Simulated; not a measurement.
# Si3As2: from a guess to a relaxed structure, part 2 of 3

The task: take a trial cell of Si3As2 to zero force and stress.

DFT PBE, scalar-relativistic, plane waves, PAW.

### Step 4. Final relaxation

The end of the coarse run is made exact in the group found at a tolerance of 0.06 Å and reduced to its primitive cell.

input.yaml

```yaml
crystal:
  lattice:
    - [4.7370883513, 0.0, 0.0]
    - [0.0, 4.7370883513, 0.0]
    - [0.0, 0.0, 4.7370883513]
  atoms:
    - { symbol: Si, position: [0.0, 0.5, 0.5] }
    - { symbol: Si, position: [0.5, 0.0, 0.5] }
    - { symbol: Si, position: [0.5, 0.5, 0.0] }
    - { symbol: As, position: [0.0, 0.0, 0.0] }
    - { symbol: As, position: [0.5, 0.5, 0.5] }
basis:
  ecutwfc: 420
kpoints:
  mp_grid: { grid: [8, 8, 8] }
hamiltonian:
  xc: pbe
scf:
  occupations: { method: gaussian, width: 0.1 }
output:
  forces: true
  stress: true
  eigenvalues: true
  write_density: true
  write_potential: true
  elf: true
  volumetric_format: npy
relax:
  adjacent_minimum: "off"
  f_tol: 0.01
  max_steps: 80
  cell: { stress_tol: 0.05 }
```

Command:

```bash
> dft run input.yaml --threads 1 --pin off --max-ram 2560MiB --backend cpu --events-out ev --progress --plain --runs-dir out
```

Output:

```text
Warning: RAYON_NUM_THREADS=1 ignored (pool sized by the plan → 1); use --threads N
Engine: dft, x86_64-unknown-linux-gnu
Pseudopotentials: kind: paw
Pseudopotential: Si, paw, valence charge 4, recommended cutoff 420 eV (normal), Si.paw
Pseudopotential: As, paw, valence charge 15, recommended cutoff 420 eV (normal), As.paw
Functional definition: PBE
  parameter kappa = 0.804
  parameter beta = 0.06672455060314922
  exchange = pbe_x(kappa = kappa, mu = beta*pi^2/3)
  correlation = pbe_c(beta = beta)
Crystal: 5 atoms, lattice volume = 106.300 Å³
Basis set: ecut = 420 eV, 2103 PW (Γ), exchange–correlation on 64×64×64 points (8 copies of the dense FFT grid, shifted against one another)
Bands: 26, of which v1, the nominal top of the filled ones, is band 21 counted from 1 (20 counted from 0)
Symmetry: 48 space group operations
Space group: Pm-3m (ITA 221), of the structure as read, at distance tolerance 4.7e-5 Å
k-points: 35 of 512
Non-local potential: Si, projectors of the file, l = 0: 2, l = 1: 2, l = 2: 2
Non-local potential: As, projectors of the file, l = 0: 2, l = 1: 2, l = 2: 3, l = 3: 1
PAW form: soft (Blöchl's): semilocal exchange-correlation on the pseudo side does not see the compensation charge
PAW one-centre angular grid: Si, 110 points (default); XC on 64 Gauss nodes
PAW one-centre angular grid: As, 590 points (default); XC on 64 Gauss nodes
Initial density: superposition of atomic densities (neutral atoms: chi_scale 0, normalization atom), corrected by the library's trained network
Initial wavefunctions: pseudopotential atomic-orbital guess
Functional: x = pbe(κ = 0.804, μ = 0.2195149727645171), c = pbe(β = 0.06672455060314922)
SCF iter   1: F=—  HF=-11614.329731 eV  |F-HF|=—  |Δ(HF+E_count)|=         —  Δρ=5.95e-3  dr2=1.40e-1  ethr=1.77e-3  ⟨swp⟩=6.1  Hψ=4082  notcnv=0
preconditioner: auto → Kerker (q_TF=auto, 2.337 Å⁻¹)  [metal: Δε(μ)=0.007 eV  Ē_g=7.182 eV  σ=0.100 eV  W_gap=0.04  n_scr=26 (ndim 8)  ℏωp=16.9 eV  f_vac=0.000  D(μ)=2.68/eV (n_scr^D=18)]
SCF iter   2: F=—  HF=-11614.306597 eV  |F-HF|=—  |Δ(HF+E_count)|=   2.31e-2  Δρ=3.11e-3  dr2=3.42e-2  ethr=3.34e-4  ⟨swp⟩=1.2  Hψ=1206  notcnv=0  defer=9
SCF iter   3: F=—  HF=-11614.298912 eV  |F-HF|=—  |Δ(HF+E_count)|=   7.69e-3  Δρ=1.02e-3  dr2=2.54e-3  ethr=8.15e-5  ⟨swp⟩=2.5  Hψ=1636  notcnv=0  defer=10
SCF iter   4: F=—  HF=-11614.297899 eV  |F-HF|=—  |Δ(HF+E_count)|=   1.01e-3  Δρ=5.29e-4  dr2=3.97e-4  ethr=6.04e-6  ⟨swp⟩=2.0  Hψ=1611  notcnv=0  defer=10
SCF iter   5: F=—  HF=-11614.297830 eV  |F-HF|=—  |Δ(HF+E_count)|=   6.92e-5  Δρ=1.36e-4  dr2=3.15e-5  ethr=9.46e-7  ⟨swp⟩=2.4  Hψ=1224  notcnv=0  defer=10
SCF iter   6: F=—  HF=-11614.297999 eV  |F-HF|=—  |Δ(HF+E_count)|=   1.69e-4  Δρ=3.80e-5  dr2=1.77e-6  ethr=7.50e-8  ⟨swp⟩=2.3  Hψ=1421  notcnv=0  defer=11
SCF iter   7: F=—  HF=-11614.298000 eV  |F-HF|=—  |Δ(HF+E_count)|=   6.08e-7  Δρ=1.30e-5  dr2=2.72e-7  ethr=4.21e-9  ⟨swp⟩=2.0  Hψ=1608  notcnv=0  defer=11
SCF iter   8: F=-11614.298000 eV  HF=-11614.298000 eV  |F-HF|=2.76e-9  |Δ(HF+E_count)|=   9.54e-8  Δρ=5.49e-6  dr2=3.17e-8  ethr=2.38e-10  ⟨swp⟩=11.1  Hψ=6420  notcnv=0
SCF 1 converged in 8 iterations: F = -11614.298000 eV  dr2 = 3.17e-8
relax step   1: F+E_penalty+E_count = -11614.29799976 eV  Δ(F+E_penalty+E_count) = +0.000e0 eV  max|allowed force component| = 4.470e-30 eV/Å  Δτ_max = 0.0000 Å  P = +2.189 GPa  Ω = 106.300 Å³  (8 SCF iters, dr2 threshold 1.00e-7 eV, accepted)
Crystal: 5 atoms, lattice volume = 109.068 Å³
Initial density: handed on by an earlier stage of this run
Initial wavefunctions: those handed on with the density
iter 1 solved again at ethr=1.05e-5 eV; its pass at ethr=3.10e-3 eV (dr2=4.40e-3 eV) is discarded
SCF iter   1: F=—  HF=-11614.323492 eV  |F-HF|=—  |Δ(HF+E_count)|=         —  Δρ=1.18e-3  dr2=4.58e-3  ethr=1.05e-5  ⟨swp⟩=1.6  Hψ=4773  notcnv=0
preconditioner: auto → Kerker (q_TF=auto, 2.327 Å⁻¹)  [metal: Δε(μ)=0.051 eV  Ē_g=7.036 eV  σ=0.100 eV  W_gap=0.28  n_scr=26 (ndim 8)  ℏωp=16.7 eV  f_vac=0.000  D(μ)=2.73/eV (n_scr^D=18)]
SCF iter   2: F=—  HF=-11614.322773 eV  |F-HF|=—  |Δ(HF+E_count)|=   7.19e-4  Δρ=6.00e-4  dr2=9.31e-4  ethr=1.05e-5  ⟨swp⟩=1.7  Hψ=948  notcnv=0
SCF iter   3: F=—  HF=-11614.322583 eV  |F-HF|=—  |Δ(HF+E_count)|=   1.90e-4  Δρ=1.85e-4  dr2=7.89e-5  ethr=2.22e-6  ⟨swp⟩=2.8  Hψ=1650  notcnv=0
SCF iter   4: F=—  HF=-11614.322743 eV  |F-HF|=—  |Δ(HF+E_count)|=   1.60e-4  Δρ=8.57e-5  dr2=1.11e-5  ethr=1.88e-7  ⟨swp⟩=2.0  Hψ=1607  notcnv=0
SCF iter   5: F=—  HF=-11614.322741 eV  |F-HF|=—  |Δ(HF+E_count)|=   2.43e-6  Δρ=2.26e-5  dr2=8.46e-7  ethr=2.64e-8  ⟨swp⟩=2.7  Hψ=1550  notcnv=0
SCF iter   6: F=-11614.322741 eV  HF=-11614.322741 eV  |F-HF|=5.29e-8  |Δ(HF+E_count)|=   7.39e-8  Δρ=6.08e-6  dr2=4.90e-8  ethr=1.19e-9  ⟨swp⟩=9.3  Hψ=6455  notcnv=0
SCF 2 converged in 6 iterations: F = -11614.322741 eV  dr2 = 4.90e-8
relax step   2: F+E_penalty+E_count = -11614.32274070 eV  Δ(F+E_penalty+E_count) = -2.474e-2 eV  max|allowed force component| = 1.321e-30 eV/Å  Δτ_max = 0.0000 Å  P = +0.751 GPa  Ω = 109.068 Å³  energy of the carried Pulay correction = -3.661e-4 eV  (6 SCF iters, dr2 threshold 5.00e-7 eV, accepted)
Crystal: 5 atoms, lattice volume = 110.572 Å³
Basis set: ecut = 420 eV, 2109 PW (Γ), exchange–correlation on 64×64×64 points (8 copies of the dense FFT grid, shifted against one another)
iter 1 solved again at ethr=2.92e-6 eV; its pass at ethr=3.10e-3 eV (dr2=1.22e-3 eV) is discarded
SCF iter   1: F=—  HF=-11614.326327 eV  |F-HF|=—  |Δ(HF+E_count)|=         —  Δρ=6.18e-4  dr2=1.28e-3  ethr=2.92e-6  ⟨swp⟩=2.0  Hψ=4731  notcnv=0
preconditioner: auto → Kerker (q_TF=auto, 2.322 Å⁻¹)  [metal: Δε(μ)=0.009 eV  Ē_g=6.982 eV  σ=0.100 eV  W_gap=0.05  n_scr=26 (ndim 8)  ℏωp=16.6 eV  f_vac=0.000  D(μ)=2.79/eV (n_scr^D=18)]
SCF iter   2: F=—  HF=-11614.326129 eV  |F-HF|=—  |Δ(HF+E_count)|=   1.98e-4  Δρ=3.09e-4  dr2=2.50e-4  ethr=2.92e-6  ⟨swp⟩=1.7  Hψ=953  notcnv=0
SCF iter   3: F=—  HF=-11614.326270 eV  |F-HF|=—  |Δ(HF+E_count)|=   1.40e-4  Δρ=9.72e-5  dr2=2.09e-5  ethr=5.94e-7  ⟨swp⟩=2.1  Hψ=1392  notcnv=0
SCF iter   4: F=—  HF=-11614.326263 eV  |F-HF|=—  |Δ(HF+E_count)|=   6.67e-6  Δρ=4.55e-5  dr2=3.19e-6  ethr=4.99e-8  ⟨swp⟩=2.0  Hψ=1621  notcnv=0
SCF iter   5: F=-11614.326262 eV  HF=-11614.326262 eV  |F-HF|=1.23e-7  |Δ(HF+E_count)|=   7.47e-7  Δρ=1.24e-5  dr2=2.77e-7  ethr=1.19e-9  ⟨swp⟩=10.0  Hψ=7367  notcnv=0
SCF 3 converged in 5 iterations: F = -11614.326262 eV  dr2 = 2.77e-7
relax step   3: F+E_penalty+E_count = -11614.32626201 eV  Δ(F+E_penalty+E_count) = -3.521e-3 eV  max|allowed force component| = 5.719e-31 eV/Å  Δτ_max = 0.0000 Å  P = +0.049 GPa  Ω = 110.572 Å³  energy of the carried Pulay correction = -5.612e-4 eV  (5 SCF iters, dr2 threshold 5.00e-7 eV, accepted)
Basis set: ecut = 420 eV, 2109 PW (Γ), exchange–correlation on 72×72×72 points (8 copies of the dense FFT grid, shifted against one another)
Initial wavefunctions: pseudopotential atomic-orbital guess (no wavefunctions were taken with the density)
iter 1 solved again at ethr=2.98e-7 eV; its pass at ethr=3.10e-3 eV (dr2=1.25e-4 eV) is discarded
SCF iter   1: F=—  HF=-11614.326930 eV  |F-HF|=—  |Δ(HF+E_count)|=         —  Δρ=3.03e-5  dr2=3.07e-7  ethr=2.98e-7  ⟨swp⟩=2.9  Hψ=6242  notcnv=0
preconditioner: auto → Kerker (q_TF=auto, 2.322 Å⁻¹)  [metal: Δε(μ)=0.029 eV  Ē_g=6.980 eV  σ=0.100 eV  W_gap=0.16  n_scr=26 (ndim 8)  ℏωp=16.6 eV  f_vac=0.000  D(μ)=2.78/eV (n_scr^D=18)]
SCF iter   2: F=—  HF=-11614.326916 eV  |F-HF|=—  |Δ(HF+E_count)|=   1.33e-5  Δρ=1.86e-5  dr2=1.92e-7  ethr=7.32e-10  ⟨swp⟩=2.0  Hψ=1639  notcnv=0
SCF iter   3: F=—  HF=-11614.326917 eV  |F-HF|=—  |Δ(HF+E_count)|=   7.39e-7  Δρ=8.80e-6  dr2=6.59e-8  ethr=4.57e-10  ⟨swp⟩=1.1  Hψ=916  notcnv=0
SCF iter   4: F=—  HF=-11614.326917 eV  |F-HF|=—  |Δ(HF+E_count)|=   1.19e-7  Δρ=1.83e-6  dr2=6.42e-9  ethr=1.57e-10  ⟨swp⟩=2.4  Hψ=1466  notcnv=0
SCF iter   5: F=—  HF=-11614.326917 eV  |F-HF|=—  |Δ(HF+E_count)|=   3.80e-9  Δρ=5.57e-7  dr2=4.30e-10  ethr=1.53e-11  ⟨swp⟩=2.0  Hψ=1443  notcnv=0
SCF iter   6: F=—  HF=-11614.326917 eV  |F-HF|=—  |Δ(HF+E_count)|=  5.46e-11  Δρ=2.12e-7  dr2=7.21e-11  ethr=1.02e-12  ⟨swp⟩=2.0  Hψ=1641  notcnv=0
SCF iter   7: F=-11614.326917 eV  HF=-11614.326917 eV  |F-HF|=1.82e-12  |Δ(HF+E_count)|=  5.09e-11  Δρ=6.75e-8  dr2=4.30e-12  ethr=1.00e-12  ⟨swp⟩=5.8  Hψ=4044  notcnv=0
SCF 4 converged in 7 iterations: F = -11614.326917 eV  dr2 = 4.30e-12
relax step   4: F+E_penalty+E_count = -11614.32691721 eV  Δ(F+E_penalty+E_count) = -6.552e-4 eV  max|allowed force component| = 7.560e-31 eV/Å  Δτ_max = 0.0000 Å  P = +0.056 GPa  Ω = 110.572 Å³  stress off target by 5.64e-2 GPa  SCF on the basis re-selected at this cell (its energy is not comparable with the rows above)  (7 SCF iters)
basis re-selected at this cell: Δ(F+E_penalty+E_count) = -6.552e-4 eV, ΔP = +0.007 GPa vs the last step (what re-selecting the basis moved, of the pressure what is left beyond the Pulay correction that the steps carried, after the strain that the cell walked since its last selection, with what the two solves' SCF thresholds leave and, on support functions, any second-order correction that the steps lacked; it is no measure of the basis error at this ecutwfc). The dense FFT grid was sized anew with the basis: this SCF ran on 36×36×36 points, the steps before it on 32×32×32, so part of this shift can come from that change (see relax.cell in the input reference). This SCF's stress stands 5.64e-2 GPa from its target on what of the cell is left free (relax.cell.stress_tol is 5.00e-2 GPa) and its largest allowed force component is 7.56e-31 eV/Å (relax.f_tol is 1.00e-2 eV/Å): not within both, so this SCF does not close the relaxation
Crystal: 5 atoms, lattice volume = 110.695 Å³
iter 1 solved again at ethr=1.85e-8 eV; its pass at ethr=3.10e-3 eV (dr2=7.76e-6 eV) is discarded
SCF iter   1: F=—  HF=-11614.326942 eV  |F-HF|=—  |Δ(HF+E_count)|=         —  Δρ=4.93e-5  dr2=8.20e-6  ethr=1.85e-8  ⟨swp⟩=2.0  Hψ=4701  notcnv=0
preconditioner: auto → Kerker (q_TF=auto, 2.321 Å⁻¹)  [metal: Δε(μ)=0.030 eV  Ē_g=6.975 eV  σ=0.100 eV  W_gap=0.17  n_scr=26 (ndim 8)  ℏωp=16.6 eV  f_vac=0.000  D(μ)=2.78/eV (n_scr^D=18)]
SCF iter   2: F=—  HF=-11614.326924 eV  |F-HF|=—  |Δ(HF+E_count)|=   1.73e-5  Δρ=2.49e-5  dr2=1.61e-6  ethr=1.85e-8  ⟨swp⟩=1.7  Hψ=954  notcnv=0
SCF iter   3: F=—  HF=-11614.326924 eV  |F-HF|=—  |Δ(HF+E_count)|=   3.20e-7  Δρ=7.72e-6  dr2=1.27e-7  ethr=3.82e-9  ⟨swp⟩=2.8  Hψ=1493  notcnv=0
SCF iter   4: F=—  HF=-11614.326924 eV  |F-HF|=—  |Δ(HF+E_count)|=   3.79e-8  Δρ=3.32e-6  dr2=1.74e-8  ethr=3.03e-10  ⟨swp⟩=2.1  Hψ=1578  notcnv=0
SCF iter   5: F=-11614.326924 eV  HF=-11614.326924 eV  |F-HF|=2.55e-10  |Δ(HF+E_count)|=   4.31e-9  Δρ=9.21e-7  dr2=1.48e-9  ethr=1.89e-11  ⟨swp⟩=7.0  Hψ=4752  notcnv=0
SCF 5 converged in 5 iterations: F = -11614.326924 eV  dr2 = 1.48e-9
relax step   5: F+E_penalty+E_count = -11614.32692387 eV  Δ(F+E_penalty+E_count) = -6.661e-6 eV  max|allowed force component| = 3.130e-31 eV/Å  Δτ_max = 0.0000 Å  P = +0.002 GPa  Ω = 110.695 Å³  energy of the carried Pulay correction = -1.546e-5 eV  (5 SCF iters, dr2 threshold 7.95e-9 eV, accepted)
iter 1 solved again at ethr=2.85e-7 eV; its pass at ethr=3.10e-3 eV (dr2=1.19e-4 eV) is discarded
SCF iter   1: F=—  HF=-11614.326954 eV  |F-HF|=—  |Δ(HF+E_count)|=         —  Δρ=1.41e-6  dr2=1.72e-9  ethr=2.85e-7  ⟨swp⟩=2.9  Hψ=6238  notcnv=0
eigensolver tolerance schedule: the retry pair's looser diagonalisation over-reported the residual by 69614.77 of it (diagonalisation noise at an unbounded share of the residual, at the tolerance the schedule requests for it); recorded, not acted on — ethr = c·dr2/N_el stays at c = 1.0e-1
SCF iter   2: F=—  HF=-11614.326938 eV  |F-HF|=—  |Δ(HF+E_count)|=   1.57e-5  Δρ=8.55e-7  dr2=1.02e-9  ethr=4.09e-12  ⟨swp⟩=3.7  Hψ=2426  notcnv=0
SCF iter   3: F=—  HF=-11614.326938 eV  |F-HF|=—  |Δ(HF+E_count)|=  9.46e-11  Δρ=5.46e-7  dr2=4.83e-10  ethr=2.44e-12  ⟨swp⟩=1.0  Hψ=910  notcnv=0
SCF iter   4: F=—  HF=-11614.326938 eV  |F-HF|=—  |Δ(HF+E_count)|=  5.82e-11  Δρ=1.91e-7  dr2=9.06e-11  ethr=1.15e-12  ⟨swp⟩=2.7  Hψ=1443  notcnv=0
SCF iter   5: F=-11614.326938 eV  HF=-11614.326938 eV  |F-HF|=3.64e-12  |Δ(HF+E_count)|=  3.27e-11  Δρ=6.61e-8  dr2=4.84e-12  ethr=1.00e-12  ⟨swp⟩=6.1  Hψ=4204  notcnv=0
SCF 6 converged in 5 iterations: F = -11614.326938 eV  dr2 = 4.84e-12
relax step   6: F+E_penalty+E_count = -11614.32693801 eV  Δ(F+E_penalty+E_count) = -1.413e-5 eV  max|allowed force component| = 2.531e-31 eV/Å  Δτ_max = 0.0000 Å  P = +0.002 GPa  Ω = 110.695 Å³  stress off target by 1.59e-3 GPa  SCF on the basis re-selected at this cell (its energy is not comparable with the rows above)  (5 SCF iters)
basis re-selected at this cell: Δ(F+E_penalty+E_count) = -1.413e-5 eV, ΔP = +0.000 GPa vs the last step (what re-selecting the basis moved, of the pressure what is left beyond the Pulay correction that the steps carried, after the strain that the cell walked since its last selection, with what the two solves' SCF thresholds leave and, on support functions, any second-order correction that the steps lacked; it is no measure of the basis error at this ecutwfc). This SCF's stress stands 1.59e-3 GPa from its target on what of the cell is left free (relax.cell.stress_tol is 5.00e-2 GPa) and its largest allowed force component is 2.53e-31 eV/Å (relax.f_tol is 1.00e-2 eV/Å): within both
SCF converged after 5 iterations
Free energy (F): -11614.326938 eV
Harris-Foulkes:  -11614.326938 eV  (|F-HF|=3.64e-12)
Internal energy: -11614.313020 eV  (E = F + TS)
E sigma→0 (E₀):  -11614.319979 eV
Entropy (-TS):   -0.013918 eV (-2.784 meV/atom)
Fermi energy:    7.371840 eV
--- Per-component energies (eV) ---
  E_band       = -529.317248
  E_kinetic    = 315.502347
  E_local      = -4314.451977  (includes V_loc(G=0)·N_el)
  E_nonlocal   = -1262.507804
  E_hartree    = 2282.473463
  E_xc         = -320.084308
  E_vxc        = -293.090245  (∫ρ·V_xc dr)
  E_paw        = -5205.269546  (= ΣΔE_a)
  E_vpaw       = 460.283361  (= ΣTr[D̂ρ^β])
  E_aug_tail   = 0.000040  (compensation charges beyond the density's cutoff)
  E_ewald      = -3109.975235
  E_smearing   = -0.013918  (= −TS)
  E_closure    = 0.000000  (closes the sum)
  Σ components = -11614.326938   (vs F -11614.326938, Δ=0.00e0)
--- Forces (eV/Å), atoms counted from 1 ---
  atom   1  Si     0.00000000     0.00000000     0.00000000
  atom   2  Si     0.00000000     0.00000000    -0.00000000
  atom   3  Si     0.00000000     0.00000000    -0.00000000
  atom   4  As    -0.00000000     0.00000000     0.00000000
  atom   5  As     0.00000000     0.00000000     0.00000000
  max |Σ_I F_I| component: 4.27e-31 eV/Å
--- Stress (GPa, compression-positive) ---
        0.001587      -0.000000       0.000000
       -0.000000       0.001587       0.000000
        0.000000       0.000000       0.001587
  P = ⅓ Tr σ = 0.0016 GPa (0.016 kbar)
--- Band table (eV; the first three rows and the last of 35) ---
  k-point 0: bands = ["-28.7131", "-28.7131", "-28.6871", "-28.6871", "-28.6871", "-28.4803", "-28.4803", "-28.4802", "-28.4802", "-28.4802", "-6.6424", "-2.6720", "1.3952", "1.3952", "1.3952", "1.4535", "1.4535", "3.7418", "6.1608", "6.1608", "6.1608", "8.6960", "8.6960", "8.6960", "11.0895", "11.0895"]
  k-point 1: bands = ["-28.7131", "-28.7130", "-28.6871", "-28.6871", "-28.6871", "-28.4803", "-28.4803", "-28.4803", "-28.4803", "-28.4802", "-6.5895", "-2.7245", "0.3753", "1.4418", "1.4418", "1.4802", "2.5060", "3.7174", "6.0512", "6.0512", "6.5050", "8.3717", "8.4523", "8.4523", "10.8807", "10.9067"]
  k-point 2: bands = ["-28.7131", "-28.7128", "-28.6871", "-28.6871", "-28.6871", "-28.4803", "-28.4803", "-28.4803", "-28.4803", "-28.4803", "-6.4494", "-2.9062", "-0.3059", "1.5473", "1.5641", "1.5641", "2.4916", "4.7549", "5.7278", "5.7278", "7.2669", "7.7796", "8.2658", "8.2658", "10.1127", "10.2979"]
  k-point 34: bands = ["-28.7122", "-28.7122", "-28.6871", "-28.6871", "-28.6871", "-28.4803", "-28.4803", "-28.4803", "-28.4802", "-28.4802", "-5.4601", "-2.5226", "-1.2042", "-1.2042", "-1.2042", "3.1579", "3.1579", "3.1579", "8.9585", "8.9585", "9.1693", "9.1693", "9.1693", "9.9787", "9.9787", "9.9787"]
--- Relaxed structure (4 steps of the walk, 4 accepted, 2 SCFs on fresh bases) ---
  F+E_penalty+E_count = -11614.32693801 eV   max|allowed force component| = 2.531e-31 eV/Å   (the final SCF, on the basis selected at the relaxed cell)
  cell:  # Å, volume = 110.6949 Å³
    - [4.801488386058131, -1.5407439555097883e-33, 2.5679065925163148e-34]
    - [-1.5407439555097883e-33, 4.801488386058131, -1.2839532962581572e-34]
    - [-1.2839532962581572e-34, -1.2839532962581572e-34, 4.801488386058131]
  atoms:
    - { symbol: Si, position: [1.821068253216166e-36, 0.5, 0.5] }
    - { symbol: Si, position: [0.5, -6.140811551570776e-37, 0.5] }
    - { symbol: Si, position: [0.5, 0.5, 2.1175212246644813e-38] }
    - { symbol: As, position: [-1.5669657062569635e-36, 1.535202887866979e-37, -3.493910020706804e-37] }
    - { symbol: As, position: [0.5, 0.5, 0.5] }
```

Wall time 59 s (1 thread of Intel Xeon at 2.70GHz, shared host); peak memory 0.44 GiB.

The steps of the relaxation:

| step | E - E(step 1) (eV/cell) | largest force component (eV/Å) | pressure (GPa) | volume (Å³) |
| --- | --- | --- | --- | --- |
| 1 | 0.0000 | 0.0000 | 2.19 | 106.30 |
| 2 | -0.0247 | 0.0000 | 0.75 | 109.07 |
| 3 | -0.0283 | 0.0000 | 0.05 | 110.57 |
| 4 | -0.0289 | 0.0000 | 0.06 | 110.57 |
| 5 | -0.0289 | 0.0000 | 0.00 | 110.69 |
| 6 | -0.0289 | 0.0000 | 0.00 | 110.69 |

Step 1 is the start. Steps 4, 6 each repeat the geometry before them on a plane-wave basis chosen anew, so the energy can jump there without any move.

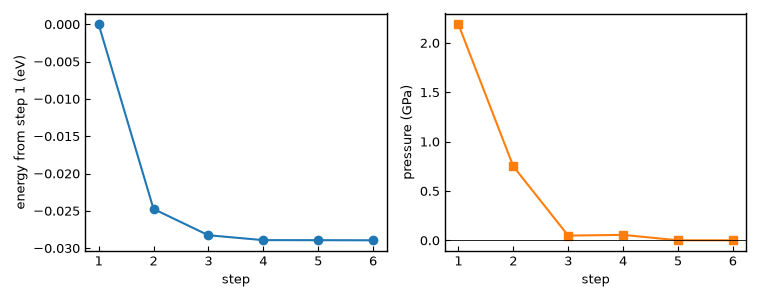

Energy and pressure along the relaxation.

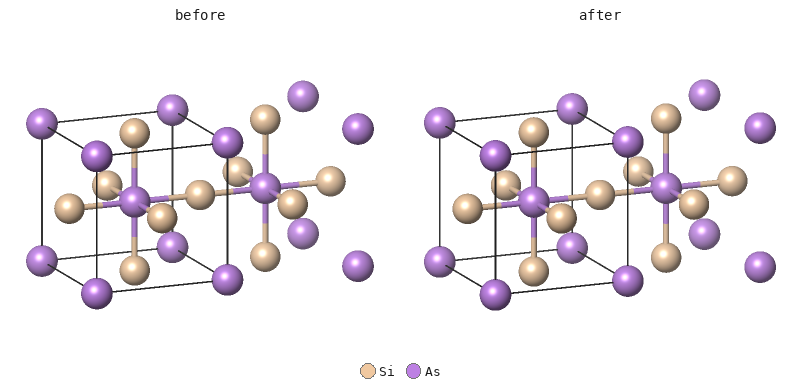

The structure before (left) and after (right) the relaxation, drawn at the same scale. The change is too small to see at this scale.

|  | before | after | change |
| --- | --- | --- | --- |
| a (Å) | 4.737 | 4.801 | +1.4 % |
| b (Å) | 4.737 | 4.801 | +1.4 % |
| c (Å) | 4.737 | 4.801 | +1.4 % |
| volume (Å³/atom) | 21.26 | 22.14 | +4.1 % |
| shortest distance (Å) | 2.369 | 2.401 | +1.4 % |
| space group (0.01 Å) | Pm-3m | Pm-3m | same |

Forces and stress were held to the start's 48 operations: a distortion of lower symmetry was not tested.

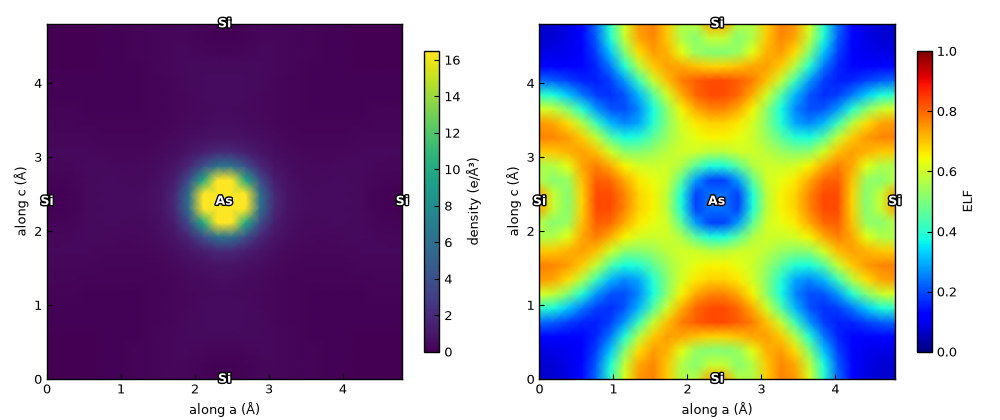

Density (left) and ELF (right) in a lattice plane of the grid's cell (edges 4.80 and 4.80 Å, at 0.500 of the third edge), which holds Si and As. Only atoms in the plane are labelled; the density scale stops at 16.48 e/Å³. Both are smooth fields of the valence electrons: close to the nuclei they are not physical.

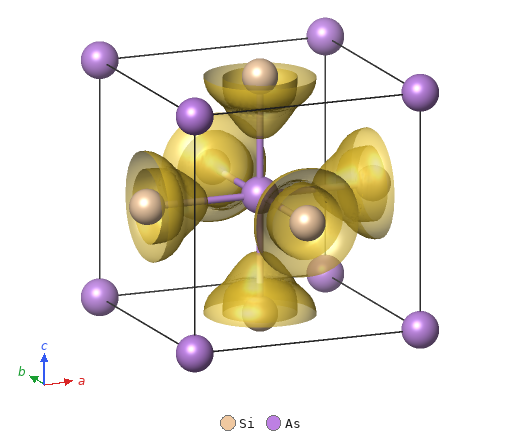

Surface of ELF = 0.73, drawn in one cell.

Maxima of ELF outside the ion cores: 0.83 on the Si–As line, 0.8 Å from Si; 0.79 in the shell around Si, 1.0 Å from Si; 0.67 in the shell around As, 0.8 Å from As.

[end of part 2 of 3]
